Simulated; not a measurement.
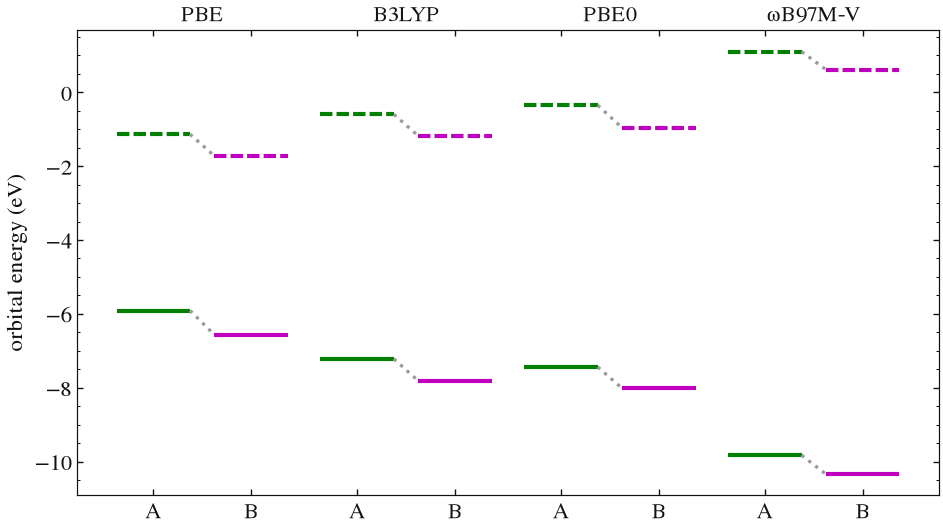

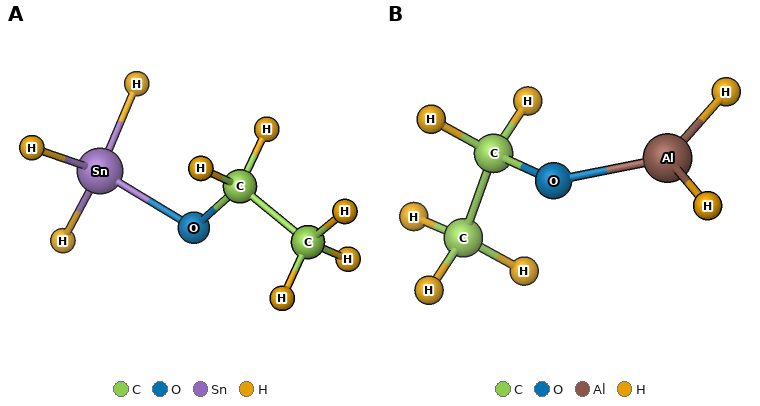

One change: A, C₂H₈OSn (SMILES CC[O][SnH3]), becomes B, C₂H₇AlO (SMILES CC[O][AlH2]). SnH₃ on O is replaced by AlH₂. HOMO (solid) and LUMO (dashed) computed in def2-TZVPP at PBE0-D4/def2-TZVP geometries, both minima by their frequencies, gas phase. Empty levels above zero depend strongly on the basis.

What does the change do to HOMO and LUMO?

Answer. PBE: the HOMO falls by 0.66 eV, the LUMO falls by 0.59 eV, and the separation goes from 4.78 to 4.85 eV. B3LYP: the HOMO falls by 0.60 eV, the LUMO falls by 0.59 eV, and the separation goes from 6.62 to 6.64 eV. PBE0: the HOMO falls by 0.58 eV, the LUMO falls by 0.61 eV, and the separation goes from 7.09 to 7.06 eV. ωB97M-V: the HOMO falls by 0.52 eV, the LUMO falls by 0.49 eV, and the separation goes from 10.93 to 10.96 eV.

Do the functionals agree on the effect?

Answer. They agree on the direction for both levels; the HOMO shift lies between −0.66 and −0.52 eV and the LUMO shift between −0.61 and −0.49 eV, while the separations themselves differ by up to 6.2 eV between functionals.

Note: core potentials past krypton; spin-orbit coupling is left out, and with Sn it can shift these values; one conformer of each flexible molecule.
